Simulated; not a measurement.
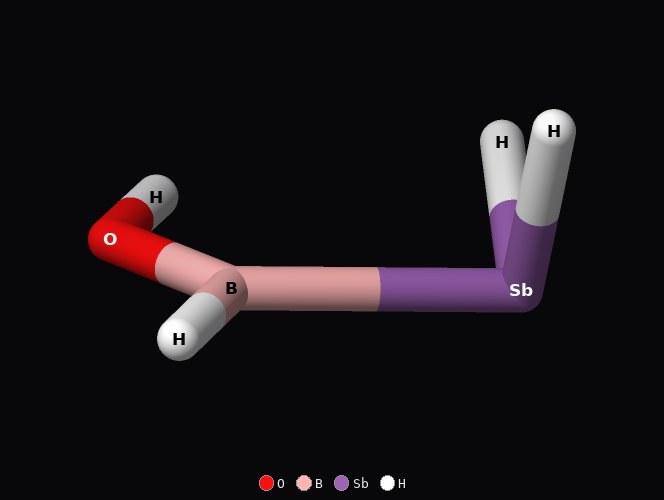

The structure as it stands in the input.

The calculation was set up as follows.

```yaml
crystal:
  periodic: [false, false, false]
  atoms:
    - {symbol: O, position_ang: [-1.336696, -0.774966, -0.700393]}
    - {symbol: B, position_ang: [-0.007208, -0.574008, -0.731999]}
    - {symbol: Sb, position_ang: [1.026839, 1.188583, 0.245071]}
    - {symbol: H, position_ang: [-1.822037, -0.139381, -0.166934]}
    - {symbol: H, position_ang: [0.638432, -1.362120, -1.362943]}
    - {symbol: H, position_ang: [-0.264477, 1.451274, 1.341111]}
    - {symbol: H, position_ang: [1.826348, 0.142519, 1.330487]}
basis:
  gaussian: {orbitals: def2-SVP}
hamiltonian: {xc: {name: revPBE}, dispersion: d3bjatm}
md: {timestep: 2 fs, n_steps: 20, ensemble: nve, temperature: 300, initial_velocities: maxwell_boltzmann, seed: 875}
```

Command:

```sh
dft run in.yaml --threads 2 --pin off --events-out ev --progress --plain --max-ram 4352MiB
```

What the program printed (its end):

```
mean field -9324.70677749 eV, -342.6766535594 hartree, gradient 8.4e-6 eV, S^2 0.000000; 1 other end points of the search recorded, 0 dependent functions left out
the calculation of the forces begins
reference -9324.70681773 eV, -342.6766550383 hartree; 20, 20 occupied and 54, 54 virtual orbitals, 845 factors
md step    20: t =    40.00 fs  T =   146.5 K  F+E_penalty+E_count = -9325.00905661 eV  E_kin = 0.094660 eV  conserved = -9324.91439671 eV  (28 SCF iters, 5 dispersion substeps)
Total energy: -9325.00909685 eV, -342.6877635912 hartree
Atom 0 at    -1.365610    -0.771196    -0.676129 Å, force     2.033256    -1.980758    -1.880711 eV/Å
Atom 1 at     0.004757    -0.632121    -0.792701 Å, force    -0.950232     0.816373     0.605229 eV/Å
Atom 2 at     1.032166     1.194673     0.248234 Å, force    -0.352814    -0.018178    -0.366858 eV/Å
Atom 3 at    -1.873048    -0.239326    -0.096703 Å, force    -0.633248     1.452364     1.290931 eV/Å
Atom 4 at     0.677996    -1.394350    -1.478048 Å, force    -0.412122    -0.028826     0.046323 eV/Å
Atom 5 at    -0.419960     1.442467     1.204211 Å, force     0.154313    -0.015504    -0.025252 eV/Å
Atom 6 at     1.680401     0.111234     1.396030 Å, force     0.160848    -0.225471     0.330339 eV/Å
Dipole moment:    -0.204827     0.052280     0.056703 e Å
```

The calculation finished and met its thresholds.

The run behind this (7 atoms in its input) took 22 s (wall time) on 2 threads of Arm Neoverse V1. The host was shared, so the time is rough. The program was a development build.
